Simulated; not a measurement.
# Molecular dynamics, with input and output: HfNH₃OF₂ (part 1 of 4)

HfNH₃OF₂, computed with RKS PBE-D4/def2-SVP.

It belongs to a series of runs on one base structure; here: dynamics from the last frame of an earlier run.

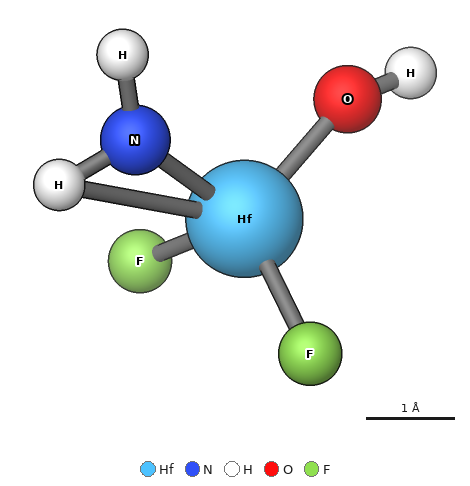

Fig. 1: The starting structure (ball-and-stick view, seen at a tilt). Sticks mark near contacts. Bond lengths as drawn: F–Hf 1.94 to 1.96 Å, Hf–N 2.02 Å, Hf–O 1.94 Å, H–Hf 2.63 Å, H–N 1.03 to 1.04 Å and H–O 1.01 Å.

The input:
```yaml
crystal:
  periodic: [false, false, false]
  atoms:
    - { symbol: Hf, position_ang: [-0.028855, -0.14269, 0.036968] }
    - { symbol: "N", position_ang: [-0.074193, 0.030701, 2.051535] }
    - { symbol: H, position_ang: [-0.955863, 0.383812, 2.44293] }
    - { symbol: H, position_ang: [0.6306, 0.103847, 2.816998] }
    - { symbol: O, position_ang: [1.833076, -0.169926, -0.514382] }
    - { symbol: H, position_ang: [2.545509, -0.170467, -1.231027] }
    - { symbol: F, position_ang: [-0.710605, 1.574643, -0.566617] }
    - { symbol: F, position_ang: [-1.199721, -1.653301, -0.381865] }
basis:
  gaussian: { orbitals: def2-SVP }
hamiltonian:
  xc: pbe
  dispersion: d4
md:
  timestep: 0.25
  n_steps: 100
  ensemble: nvt_nose_hoover
  temperature: 300.0
  initial_velocities: maxwell_boltzmann
  seed: 39558
  temperature_schedule:
    - { n_steps: 25, end_temperature: 300.0 }
    - { n_steps: 75, end_temperature: 600.0 }
```

Command:
```bash
dft run input.yaml --threads 2 --pin off --max-ram 3072MiB --backend cpu --events-out ev --progress --plain --runs-dir out
```

Output:
```
Engine: dft, aarch64-unknown-linux-gnu
Functional definition: PBE
  parameter kappa = 0.804
  parameter beta = 0.06672455060314922
  exchange = pbe_x(kappa = kappa, mu = beta*pi^2/3)
  correlation = pbe_c(beta = beta)
1099 factors; their error is unknown
mean field evaluation 1: about -10300.6924 eV, gradient 9.8e1 eV
mean field evaluation 2: about -10154.0121 eV, gradient 2.7e2 eV
mean field evaluation 4: about -10317.2742 eV, gradient 2.5e1 eV
mean field evaluation 8: about -10318.3989 eV, gradient 3.0e-1 eV
mean field evaluation 16: about -10318.3158 eV, gradient 2.9e-4 eV
mean field -10318.31584410 eV, -379.1911132651 hartree, gradient 2.0e-5 eV, S^2 0.000000; 0 other end points of the search recorded, 0 dependent functions left out
the calculation of the forces begins
reference -10318.31591870 eV, -379.1911160066 hartree; 24, 24 occupied and 79, 79 virtual orbitals, 1099 factors
md step     0: t =     0.00 fs  T =   300.0 K (target 300.0 K)  F+E_penalty+E_count = -10318.44035168 eV  E_kin = 0.232668 eV  conserved = -10318.20768368 eV  (29 SCF iters)
these checks for a lower state are left out or cut short: starts, cluster_reference, orbital_swaps, neighbouring_geometries, increment
1099 factors; their error is unknown
mean field -10318.33649124 eV, -379.1918720333 hartree, gradient 1.1e-5 eV, S^2 0.000000; 0 other end points of the search recorded, 0 dependent functions left out
the calculation of the forces begins
reference -10318.33656589 eV, -379.1918747769 hartree; 24, 24 occupied and 79, 79 virtual orbitals, 1099 factors
md step     1: t =     0.25 fs  T =   326.5 K (target 300.0 K)  F+E_penalty+E_count = -10318.46105662 eV  E_kin = 0.253227 eV  conserved = -10318.20782994 eV  (31 SCF iters)
[... from here on the SCF iterations and repeated set-up lines of each step are left out, up to the last step ...]
md step     2: t =     0.50 fs  T =   348.3 K (target 300.0 K)  F+E_penalty+E_count = -10318.47811176 eV  E_kin = 0.270141 eV  conserved = -10318.20797006 eV  (31 SCF iters)
md step     3: t =     0.75 fs  T =   362.7 K (target 300.0 K)  F+E_penalty+E_count = -10318.48941838 eV  E_kin = 0.281331 eV  conserved = -10318.20808659 eV  (31 SCF iters)
md step     4: t =     1.00 fs  T =   367.6 K (target 300.0 K)  F+E_penalty+E_count = -10318.49329410 eV  E_kin = 0.285132 eV  conserved = -10318.20815948 eV  (31 SCF iters)
md step     5: t =     1.25 fs  T =   361.8 K (target 300.0 K)  F+E_penalty+E_count = -10318.48878410 eV  E_kin = 0.280610 eV  conserved = -10318.20816853 eV  (31 SCF iters)
md step     6: t =     1.50 fs  T =   345.4 K (target 300.0 K)  F+E_penalty+E_count = -10318.47596391 eV  E_kin = 0.267857 eV  conserved = -10318.20809844 eV  (31 SCF iters)
md step     7: t =     1.75 fs  T =   320.0 K (target 300.0 K)  F+E_penalty+E_count = -10318.45615536 eV  E_kin = 0.248198 eV  conserved = -10318.20794532 eV  (31 SCF iters)
md step     8: t =     2.00 fs  T =   289.1 K (target 300.0 K)  F+E_penalty+E_count = -10318.43195729 eV  E_kin = 0.224219 eV  conserved = -10318.20772375 eV  (31 SCF iters)
md step     9: t =     2.25 fs  T =   257.2 K (target 300.0 K)  F+E_penalty+E_count = -10318.40699729 eV  E_kin = 0.199511 eV  conserved = -10318.20746835 eV  (31 SCF iters)
md step    10: t =     2.50 fs  T =   229.7 K (target 300.0 K)  F+E_penalty+E_count = -10318.38537574 eV  E_kin = 0.178126 eV  conserved = -10318.20723005 eV  (31 SCF iters)
md step    11: t =     2.75 fs  T =   211.2 K (target 300.0 K)  F+E_penalty+E_count = -10318.37087293 eV  E_kin = 0.163788 eV  conserved = -10318.20706363 eV  (31 SCF iters)
md step    12: t =     3.00 fs  T =   205.1 K (target 300.0 K)  F+E_penalty+E_count = -10318.36611134 eV  E_kin = 0.159079 eV  conserved = -10318.20701019 eV  (31 SCF iters)
md step    13: t =     3.25 fs  T =   212.5 K (target 300.0 K)  F+E_penalty+E_count = -10318.37193057 eV  E_kin = 0.164826 eV  conserved = -10318.20708275 eV  (31 SCF iters)
md step    14: t =     3.50 fs  T =   232.0 K (target 300.0 K)  F+E_penalty+E_count = -10318.38718987 eV  E_kin = 0.179906 eV  conserved = -10318.20726154 eV  (31 SCF iters)
md step    15: t =     3.75 fs  T =   259.9 K (target 300.0 K)  F+E_penalty+E_count = -10318.40906679 eV  E_kin = 0.201544 eV  conserved = -10318.20750171 eV  (31 SCF iters)
md step    16: t =     4.00 fs  T =   291.4 K (target 300.0 K)  F+E_penalty+E_count = -10318.43373951 eV  E_kin = 0.225971 eV  conserved = -10318.20774917 eV  (31 SCF iters)
md step    17: t =     4.25 fs  T =   321.4 K (target 300.0 K)  F+E_penalty+E_count = -10318.45721794 eV  E_kin = 0.249243 eV  conserved = -10318.20795686 eV  (31 SCF iters)
md step    18: t =     4.50 fs  T =   345.5 K (target 300.0 K)  F+E_penalty+E_count = -10318.47607978 eV  E_kin = 0.267969 eV  conserved = -10318.20809504 eV  (49 SCF iters)
md step    19: t =     4.75 fs  T =   360.8 K (target 300.0 K)  F+E_penalty+E_count = -10318.48795200 eV  E_kin = 0.279784 eV  conserved = -10318.20815358 eV  (31 SCF iters)
md step    20: t =     5.00 fs  T =   365.6 K (target 300.0 K)  F+E_penalty+E_count = -10318.49169571 eV  E_kin = 0.283543 eV  conserved = -10318.20813840 eV  (31 SCF iters)
md step    21: t =     5.25 fs  T =   360.1 K (target 300.0 K)  F+E_penalty+E_count = -10318.48734255 eV  E_kin = 0.279264 eV  conserved = -10318.20806440 eV  (31 SCF iters)
md step    22: t =     5.50 fs  T =   345.4 K (target 300.0 K)  F+E_penalty+E_count = -10318.47587711 eV  E_kin = 0.267911 eV  conserved = -10318.20795066 eV  (31 SCF iters)
md step    23: t =     5.75 fs  T =   323.8 K (target 300.0 K)  F+E_penalty+E_count = -10318.45895119 eV  E_kin = 0.251120 eV  conserved = -10318.20781536 eV  (31 SCF iters)
md step    24: t =     6.00 fs  T =   297.7 K (target 300.0 K)  F+E_penalty+E_count = -10318.43859915 eV  E_kin = 0.230907 eV  conserved = -10318.20767436 eV  (31 SCF iters)
md step    25: t =     6.25 fs  T =   270.0 K (target 300.0 K)  F+E_penalty+E_count = -10318.41698720 eV  E_kin = 0.209428 eV  conserved = -10318.20753977 eV  (31 SCF iters)
md step    26: t =     6.50 fs  T =   243.4 K (target 302.0 K)  F+E_penalty+E_count = -10318.39621255 eV  E_kin = 0.188772 eV  conserved = -10318.20742069 eV  (31 SCF iters)
md step    27: t =     6.75 fs  T =   220.2 K (target 306.0 K)  F+E_penalty+E_count = -10318.37814937 eV  E_kin = 0.170805 eV  conserved = -10318.20732369 eV  (31 SCF iters)
md step    28: t =     7.00 fs  T =   202.5 K (target 310.0 K)  F+E_penalty+E_count = -10318.36433481 eV  E_kin = 0.157062 eV  conserved = -10318.20725334 eV  (31 SCF iters)
md step    29: t =     7.25 fs  T =   191.7 K (target 314.0 K)  F+E_penalty+E_count = -10318.35588741 eV  E_kin = 0.148655 eV  conserved = -10318.20721313 eV  (31 SCF iters)
md step    30: t =     7.50 fs  T =   188.5 K (target 318.0 K)  F+E_penalty+E_count = -10318.35344891 eV  E_kin = 0.146226 eV  conserved = -10318.20720508 eV  (31 SCF iters)
md step    31: t =     7.75 fs  T =   193.3 K (target 322.0 K)  F+E_penalty+E_count = -10318.35714814 eV  E_kin = 0.149903 eV  conserved = -10318.20723029 eV  (31 SCF iters)
md step    32: t =     8.00 fs  T =   205.4 K (target 326.0 K)  F+E_penalty+E_count = -10318.36658391 eV  E_kin = 0.159283 eV  conserved = -10318.20728867 eV  (30 SCF iters)
md step    33: t =     8.25 fs  T =   223.6 K (target 330.0 K)  F+E_penalty+E_count = -10318.38082988 eV  E_kin = 0.173444 eV  conserved = -10318.20737862 eV  (31 SCF iters)
md step    34: t =     8.50 fs  T =   246.2 K (target 334.0 K)  F+E_penalty+E_count = -10318.39846646 eV  E_kin = 0.190968 eV  conserved = -10318.20749649 eV  (31 SCF iters)
md step    35: t =     8.75 fs  T =   270.8 K (target 338.0 K)  F+E_penalty+E_count = -10318.41764768 eV  E_kin = 0.210016 eV  conserved = -10318.20763582 eV  (30 SCF iters)
md step    36: t =     9.00 fs  T =   294.5 K (target 342.0 K)  F+E_penalty+E_count = -10318.43621360 eV  E_kin = 0.228439 eV  conserved = -10318.20778658 eV  (31 SCF iters)
md step    37: t =     9.25 fs  T =   314.5 K (target 346.0 K)  F+E_penalty+E_count = -10318.45185920 eV  E_kin = 0.243946 eV  conserved = -10318.20793459 eV  (31 SCF iters)
md step    38: t =     9.50 fs  T =   327.9 K (target 350.0 K)  F+E_penalty+E_count = -10318.46236665 eV  E_kin = 0.254336 eV  conserved = -10318.20806094 eV  (31 SCF iters)
md step    39: t =     9.75 fs  T =   332.4 K (target 354.0 K)  F+E_penalty+E_count = -10318.46590108 eV  E_kin = 0.257797 eV  conserved = -10318.20814448 eV  (31 SCF iters)
md step    40: t =    10.00 fs  T =   326.5 K (target 358.0 K)  F+E_penalty+E_count = -10318.46134329 eV  E_kin = 0.253231 eV  conserved = -10318.20816350 eV  (31 SCF iters)
md step    41: t =    10.25 fs  T =   310.2 K (target 362.0 K)  F+E_penalty+E_count = -10318.44861340 eV  E_kin = 0.240573 eV  conserved = -10318.20810190 eV  (31 SCF iters)
md step    42: t =    10.50 fs  T =   285.0 K (target 366.0 K)  F+E_penalty+E_count = -10318.42889879 eV  E_kin = 0.221014 eV  conserved = -10318.20795601 eV  (31 SCF iters)
md step    43: t =    10.75 fs  T =   254.0 K (target 370.0 K)  F+E_penalty+E_count = -10318.40468390 eV  E_kin = 0.197024 eV  conserved = -10318.20774085 eV  (31 SCF iters)
md step    44: t =    11.00 fs  T =   221.9 K (target 374.0 K)  F+E_penalty+E_count = -10318.37949165 eV  E_kin = 0.172090 eV  conserved = -10318.20749230 eV  (31 SCF iters)
md step    45: t =    11.25 fs  T =   193.6 K (target 378.0 K)  F+E_penalty+E_count = -10318.35731200 eV  E_kin = 0.150149 eV  conserved = -10318.20726174 eV  (31 SCF iters)
md step    46: t =    11.50 fs  T =   173.8 K (target 382.0 K)  F+E_penalty+E_count = -10318.34180517 eV  E_kin = 0.134810 eV  conserved = -10318.20710263 eV  (31 SCF iters)
md step    47: t =    11.75 fs  T =   165.7 K (target 386.0 K)  F+E_penalty+E_count = -10318.33548351 eV  E_kin = 0.128547 eV  conserved = -10318.20705323 eV  (31 SCF iters)
md step    48: t =    12.00 fs  T =   170.4 K (target 390.0 K)  F+E_penalty+E_count = -10318.33913041 eV  E_kin = 0.132134 eV  conserved = -10318.20712287 eV  (31 SCF iters)
md step    49: t =    12.25 fs  T =   186.3 K (target 394.0 K)  F+E_penalty+E_count = -10318.35165616 eV  E_kin = 0.144505 eV  conserved = -10318.20728936 eV  (31 SCF iters)
md step    50: t =    12.50 fs  T =   210.3 K (target 398.0 K)  F+E_penalty+E_count = -10318.37043221 eV  E_kin = 0.163076 eV  conserved = -10318.20750809 eV  (50 SCF iters)
md step    51: t =    12.75 fs  T =   237.8 K (target 402.0 K)  F+E_penalty+E_count = -10318.39196854 eV  E_kin = 0.184409 eV  conserved = -10318.20772832 eV  (31 SCF iters)
md step    52: t =    13.00 fs  T =   264.3 K (target 406.0 K)  F+E_penalty+E_count = -10318.41269448 eV  E_kin = 0.204974 eV  conserved = -10318.20790835 eV  (30 SCF iters)
md step    53: t =    13.25 fs  T =   286.0 K (target 410.0 K)  F+E_penalty+E_count = -10318.42961366 eV  E_kin = 0.221800 eV  conserved = -10318.20802403 eV  (30 SCF iters)
md step    54: t =    13.50 fs  T =   300.3 K (target 414.0 K)  F+E_penalty+E_count = -10318.44070061 eV  E_kin = 0.232866 eV  conserved = -10318.20806940 eV  (31 SCF iters)
md step    55: t =    13.75 fs  T =   305.9 K (target 418.0 K)  F+E_penalty+E_count = -10318.44502115 eV  E_kin = 0.237230 eV  conserved = -10318.20805227 eV  (31 SCF iters)
md step    56: t =    14.00 fs  T =   302.9 K (target 422.0 K)  F+E_penalty+E_count = -10318.44263900 eV  E_kin = 0.234941 eV  conserved = -10318.20798695 eV  (30 SCF iters)
md step    57: t =    14.25 fs  T =   292.5 K (target 426.0 K)  F+E_penalty+E_count = -10318.43440470 eV  E_kin = 0.226831 eV  conserved = -10318.20789022 eV  (31 SCF iters)
md step    58: t =    14.50 fs  T =   276.3 K (target 430.0 K)  F+E_penalty+E_count = -10318.42170424 eV  E_kin = 0.214271 eV  conserved = -10318.20777696 eV  (31 SCF iters)
md step    59: t =    14.75 fs  T =   256.5 K (target 434.0 K)  F+E_penalty+E_count = -10318.40622504 eV  E_kin = 0.198935 eV  conserved = -10318.20765946 eV  (31 SCF iters)
md step    60: t =    15.00 fs  T =   235.5 K (target 438.0 K)  F+E_penalty+E_count = -10318.38976018 eV  E_kin = 0.182609 eV  conserved = -10318.20754669 eV  (31 SCF iters)
md step    61: t =    15.25 fs  T =   215.4 K (target 442.0 K)  F+E_penalty+E_count = -10318.37405728 eV  E_kin = 0.167031 eV  conserved = -10318.20744533 eV  (31 SCF iters)
md step    62: t =    15.50 fs  T =   198.3 K (target 446.0 K)  F+E_penalty+E_count = -10318.36070297 eV  E_kin = 0.153785 eV  conserved = -10318.20736048 eV  (31 SCF iters)
md step    63: t =    15.75 fs  T =   185.9 K (target 450.0 K)  F+E_penalty+E_count = -10318.35103355 eV  E_kin = 0.144203 eV  conserved = -10318.20729626 eV  (31 SCF iters)
md step    64: t =    16.00 fs  T =   179.6 K (target 454.0 K)  F+E_penalty+E_count = -10318.34606255 eV  E_kin = 0.139294 eV  conserved = -10318.20725621 eV  (31 SCF iters)
md step    65: t =    16.25 fs  T =   180.1 K (target 458.0 K)  F+E_penalty+E_count = -10318.34641998 eV  E_kin = 0.139688 eV  conserved = -10318.20724344 eV  (30 SCF iters)
md step    66: t =    16.50 fs  T =   187.7 K (target 462.0 K)  F+E_penalty+E_count = -10318.35230152 eV  E_kin = 0.145578 eV  conserved = -10318.20726041 eV  (31 SCF iters)
md step    67: t =    16.75 fs  T =   202.0 K (target 466.0 K)  F+E_penalty+E_count = -10318.36343057 eV  E_kin = 0.156686 eV  conserved = -10318.20730859 eV  (31 SCF iters)
md step    68: t =    17.00 fs  T =   222.1 K (target 470.0 K)  F+E_penalty+E_count = -10318.37903931 eV  E_kin = 0.172247 eV  conserved = -10318.20738781 eV  (31 SCF iters)
md step    69: t =    17.25 fs  T =   246.3 K (target 474.0 K)  F+E_penalty+E_count = -10318.39787800 eV  E_kin = 0.191013 eV  conserved = -10318.20749551 eV  (31 SCF iters)
md step    70: t =    17.50 fs  T =   272.5 K (target 478.0 K)  F+E_penalty+E_count = -10318.41826446 eV  E_kin = 0.211310 eV  conserved = -10318.20762580 eV  (31 SCF iters)
md step    71: t =    17.75 fs  T =   298.0 K (target 482.0 K)  F+E_penalty+E_count = -10318.43818689 eV  E_kin = 0.231136 eV  conserved = -10318.20776873 eV  (31 SCF iters)
md step    72: t =    18.00 fs  T =   320.2 K (target 486.0 K)  F+E_penalty+E_count = -10318.45547111 eV  E_kin = 0.248331 eV  conserved = -10318.20790929 eV  (31 SCF iters)
md step    73: t =    18.25 fs  T =   336.3 K (target 490.0 K)  F+E_penalty+E_count = -10318.46802041 eV  E_kin = 0.260816 eV  conserved = -10318.20802831 eV  (31 SCF iters)
md step    74: t =    18.50 fs  T =   344.1 K (target 494.0 K)  F+E_penalty+E_count = -10318.47411898 eV  E_kin = 0.266898 eV  conserved = -10318.20810366 eV  (31 SCF iters)
md step    75: t =    18.75 fs  T =   342.5 K (target 498.0 K)  F+E_penalty+E_count = -10318.47277157 eV  E_kin = 0.265600 eV  conserved = -10318.20811417 eV  (31 SCF iters)
md step    76: t =    19.00 fs  T =   331.3 K (target 502.0 K)  F+E_penalty+E_count = -10318.46401889 eV  E_kin = 0.256976 eV  conserved = -10318.20804546 eV  (31 SCF iters)
md step    77: t =    19.25 fs  T =   312.4 K (target 506.0 K)  F+E_penalty+E_count = -10318.44913808 eV  E_kin = 0.242302 eV  conserved = -10318.20789713 eV  (31 SCF iters)
md step    78: t =    19.50 fs  T =   288.9 K (target 510.0 K)  F+E_penalty+E_count = -10318.43062279 eV  E_kin = 0.224051 eV  conserved = -10318.20768812 eV  (31 SCF iters)
md step    79: t =    19.75 fs  T =   265.1 K (target 514.0 K)  F+E_penalty+E_count = -10318.41186516 eV  E_kin = 0.205576 eV  conserved = -10318.20745820 eV  (31 SCF iters)
md step    80: t =    20.00 fs  T =   245.6 K (target 518.0 K)  F+E_penalty+E_count = -10318.39653556 eV  E_kin = 0.190495 eV  conserved = -10318.20725909 eV  (31 SCF iters)
md step    81: t =    20.25 fs  T =   234.6 K (target 522.0 K)  F+E_penalty+E_count = -10318.38778363 eV  E_kin = 0.181910 eV  conserved = -10318.20714033 eV  (30 SCF iters)
md step    82: t =    20.50 fs  T =   234.2 K (target 526.0 K)  F+E_penalty+E_count = -10318.38748362 eV  E_kin = 0.181666 eV  conserved = -10318.20713192 eV  (30 SCF iters)
md step    83: t =    20.75 fs  T =   244.9 K (target 530.0 K)  F+E_penalty+E_count = -10318.39577959 eV  E_kin = 0.189911 eV  conserved = -10318.20723339 eV  (48 SCF iters)
md step    84: t =    21.00 fs  T =   264.5 K (target 534.0 K)  F+E_penalty+E_count = -10318.41109288 eV  E_kin = 0.205099 eV  conserved = -10318.20741373 eV  (31 SCF iters)
md step    85: t =    21.25 fs  T =   289.4 K (target 538.0 K)  F+E_penalty+E_count = -10318.43058367 eV  E_kin = 0.224440 eV  conserved = -10318.20762488 eV  (30 SCF iters)
md step    86: t =    21.50 fs  T =   315.4 K (target 542.0 K)  F+E_penalty+E_count = -10318.45088271 eV  E_kin = 0.244614 eV  conserved = -10318.20781810 eV  (31 SCF iters)
md step    87: t =    21.75 fs  T =   338.5 K (target 546.0 K)  F+E_penalty+E_count = -10318.46884285 eV  E_kin = 0.262509 eV  conserved = -10318.20795808 eV  (31 SCF iters)
md step    88: t =    22.00 fs  T =   355.6 K (target 550.0 K)  F+E_penalty+E_count = -10318.48209727 eV  E_kin = 0.275774 eV  conserved = -10318.20802910 eV  (30 SCF iters)
md step    89: t =    22.25 fs  T =   365.0 K (target 554.0 K)  F+E_penalty+E_count = -10318.48932730 eV  E_kin = 0.283085 eV  conserved = -10318.20803323 eV  (31 SCF iters)
md step    90: t =    22.50 fs  T =   366.4 K (target 558.0 K)  F+E_penalty+E_count = -10318.49025750 eV  E_kin = 0.284152 eV  conserved = -10318.20798418 eV  (30 SCF iters)
md step    91: t =    22.75 fs  T =   360.4 K (target 562.0 K)  F+E_penalty+E_count = -10318.48546617 eV  E_kin = 0.279533 eV  conserved = -10318.20790025 eV  (30 SCF iters)
md step    92: t =    23.00 fs  T =   348.6 K (target 566.0 K)  F+E_penalty+E_count = -10318.47611521 eV  E_kin = 0.270371 eV  conserved = -10318.20779903 eV  (31 SCF iters)
md step    93: t =    23.25 fs  T =   332.8 K (target 570.0 K)  F+E_penalty+E_count = -10318.46368158 eV  E_kin = 0.258128 eV  conserved = -10318.20769443 eV  (31 SCF iters)
md step    94: t =    23.50 fs  T =   315.1 K (target 574.0 K)  F+E_penalty+E_count = -10318.44973736 eV  E_kin = 0.244365 eV  conserved = -10318.20759579 eV  (31 SCF iters)
md step    95: t =    23.75 fs  T =   297.3 K (target 578.0 K)  F+E_penalty+E_count = -10318.43579436 eV  E_kin = 0.230589 eV  conserved = -10318.20750877 eV  (31 SCF iters)
md step    96: t =    24.00 fs  T =   281.3 K (target 582.0 K)  F+E_penalty+E_count = -10318.42320587 eV  E_kin = 0.218150 eV  conserved = -10318.20743629 eV  (31 SCF iters)
md step    97: t =    24.25 fs  T =   268.4 K (target 586.0 K)  F+E_penalty+E_count = -10318.41311016 eV  E_kin = 0.208185 eV  conserved = -10318.20737990 eV  (31 SCF iters)
md step    98: t =    24.50 fs  T =   259.9 K (target 590.0 K)  F+E_penalty+E_count = -10318.40639736 eV  E_kin = 0.201584 eV  conserved = -10318.20734069 eV  (31 SCF iters)
md step    99: t =    24.75 fs  T =   256.5 K (target 594.0 K)  F+E_penalty+E_count = -10318.40368523 eV  E_kin = 0.198965 eV  conserved = -10318.20732004 eV  (31 SCF iters)
these checks for a lower state are left out or cut short: starts, cluster_reference, orbital_swaps, neighbouring_geometries, increment
1099 factors; their error is unknown
mean field -10318.28073360 eV, -379.1898229778 hartree, gradient 1.1e-5 eV, S^2 0.000000; 0 other end points of the search recorded, 0 dependent functions left out
the calculation of the forces begins
reference -10318.28080672 eV, -379.1898256650 hartree; 24, 24 occupied and 79, 79 virtual orbitals, 1099 factors
1099 factors; their error is unknown
mean field evaluation 800: about -10318.2807 eV, gradient 8.2e-4 eV
mean field -10318.28073360 eV, -379.1898229778 hartree, gradient 1.1e-5 eV, S^2 0.000000; 1 other end points of the search recorded, 0 dependent functions left out
the calculation of the forces begins
reference -10318.28080672 eV, -379.1898256650 hartree; 24, 24 occupied and 79, 79 virtual orbitals, 1099 factors
md step   100: t =    25.00 fs  T =   258.7 K (target 598.0 K)  F+E_penalty+E_count = -10318.40529404 eV  E_kin = 0.200648 eV  conserved = -10318.20731972 eV  (49 SCF iters)
```

The PBE-D4/def2-SVP dynamics run behind this (8 atoms in its input) needed 2.8 min (wall time) on 2 threads of Arm Neoverse V2, with a peak memory of 0.2 GiB. The host was shared with other jobs. The program was a development build.
